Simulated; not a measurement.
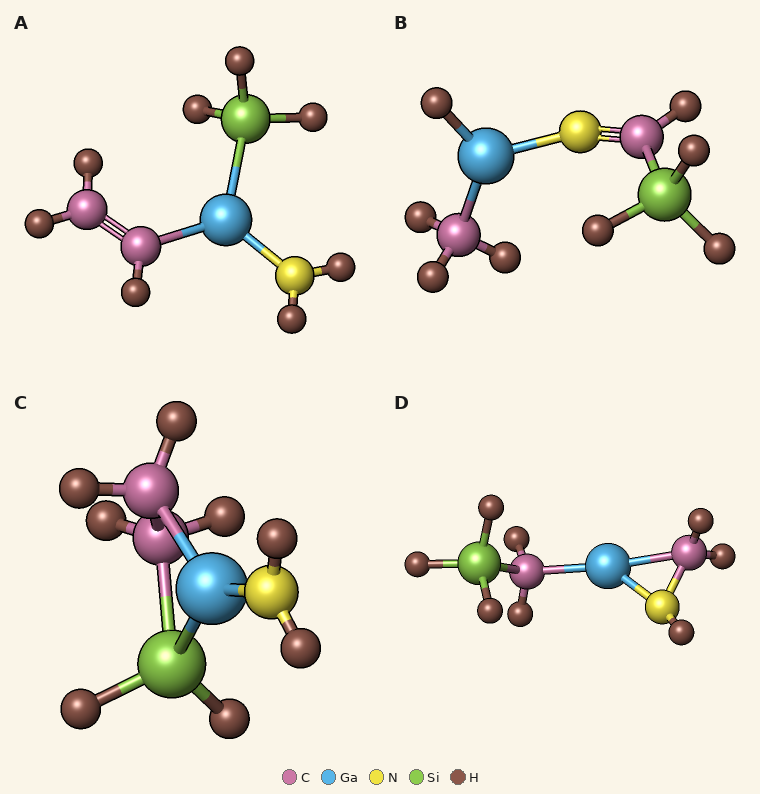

```sh
dft run in.yaml --threads 2 --pin off --events-out ev --progress --plain --max-ram 22528MiB --backend cuda --devices 0, --max-vram 18GiB
```

```yaml
crystal:
  periodic: [false, false, false]
  atoms:
    - {symbol: C, position_ang: [-2.444324, 0.146901, 0.025354]}
    - {symbol: C, position_ang: [-1.534517, -0.752079, 0.397293]}
    - {symbol: Ga, position_ang: [0.377160, -0.431849, 0.169277]}
    - {symbol: N, position_ang: [1.511911, -1.759344, 0.677855]}
    - {symbol: Si, position_ang: [1.325674, 1.588732, -0.724601]}
    - {symbol: H, position_ang: [-3.513351, -0.017517, 0.144682]}
    - {symbol: H, position_ang: [-2.165877, 1.099131, -0.421096]}
    - {symbol: H, position_ang: [-1.895759, -1.682078, 0.835460]}
    - {symbol: H, position_ang: [1.216771, -2.638433, 1.068848]}
    - {symbol: H, position_ang: [2.512867, -1.704376, 0.600175]}
    - {symbol: H, position_ang: [0.697424, 1.960775, -2.024022]}
    - {symbol: H, position_ang: [2.791786, 1.455015, -0.955188]}
    - {symbol: H, position_ang: [1.120245, 2.735132, 0.205983]}
basis:
  gaussian: {orbitals: def2-TZVPP}
hamiltonian: {xc: {name: wB97M-V}}
output: {forces: true, orbitals: {seedname: orbitals}}
```

Which panel shows the molecule in this file?

Answer. A. The file holds C2H8GaNSi, `C=[CH][Ga]([NH2])[SiH3]`.

Timing: 4 timed runs behind this (inputs of 13 atoms) took 2.9 to 70 s of wall time each, on one NVIDIA H100 GPU, with 2 threads of AMD EPYC 7R13. Of these: wB97M-V/def2-TZVPP single point, 2.9 s. The hosts and some GPUs were shared, and the program was a development build.
